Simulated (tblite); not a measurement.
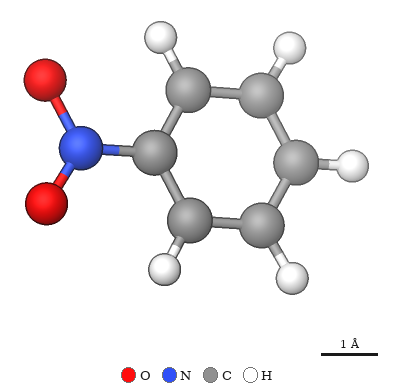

Starting structure of C₆H₅NO₂. A ball-and-stick model, seen at a tilt.

The calculation used GFN2-xTB geometry optimisation, gas phase (tblite).

```xyz
14

O     2.9095   -1.1192   -0.4637
N     2.2701   -0.0554   -0.1730
O     2.9773    1.1199    0.0856
C     0.8543   -0.0196   -0.0721
C     0.2228    1.1703    0.2787
C    -1.1733    1.1892    0.3628
C    -1.8707    0.0295    0.1218
C    -1.2329   -1.1647   -0.2043
C     0.1492   -1.1906   -0.3011
H     0.7728    2.0800    0.4629
H    -1.7077    2.0977    0.6215
H    -2.9541    0.0585    0.2055
H    -1.8379   -2.0745   -0.3824
H     0.6199   -2.1215   -0.5643
```

Where does the relaxation end?

The energy falls by 21.6 kcal/mol in 21 geometry steps. The atom that moves furthest after the best rigid fit is O3 (0.14 Å). Largest moves by element: O 0.14 Å, H 0.07 Å, N 0.04 Å, C 0.02 Å. Among the contacts that change: N2–O3 1.396 → 1.213 Å, O1–N2 1.275 → 1.212 Å, C8–H13 1.107 → 1.079 Å, N2–C4 1.420 → 1.442 Å. Among the angles between lasting bonds that change: O1–N2–O3 119.4° → 124.7°, O1–N2–C4 122.5° → 117.7°, C4–C9–H14 123.3° → 119.3°. Cost: 0.12 s on 1 thread of Arm Neoverse V1, with other jobs on the host.

History of the run:

```
step  E − E(0), kcal/mol
   0                0.00
   1              -19.76
   2              -20.08
   3              -20.93
   4              -21.13
   5              -21.36
   6              -21.47
   7              -21.53
   8              -21.57
   9              -21.60
  10              -21.62
  11              -21.62
  12              -21.63
  13              -21.63
  14              -21.63
  15              -21.63
  16              -21.63
  17              -21.63
  18              -21.64
  19              -21.64
  20              -21.64
  21              -21.64
```

The structure at the end:

```xyz
14

O     2.8306   -1.0771   -0.4524
N     2.2982   -0.0281   -0.1585
O     2.8893    1.0080    0.0589
C     0.8593   -0.0112   -0.0603
C     0.2148    1.1739    0.2727
C    -1.1642    1.1849    0.3641
C    -1.8848    0.0235    0.1271
C    -1.2323   -1.1552   -0.2038
C     0.1463   -1.1795   -0.2997
H     0.8022    2.0613    0.4519
H    -1.6793    2.0976    0.6206
H    -2.9619    0.0369    0.2001
H    -1.8001   -2.0546   -0.3865
H     0.6812   -2.0809   -0.5563
```

After the run, drawn alike:

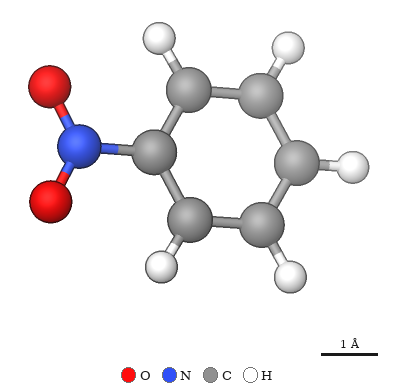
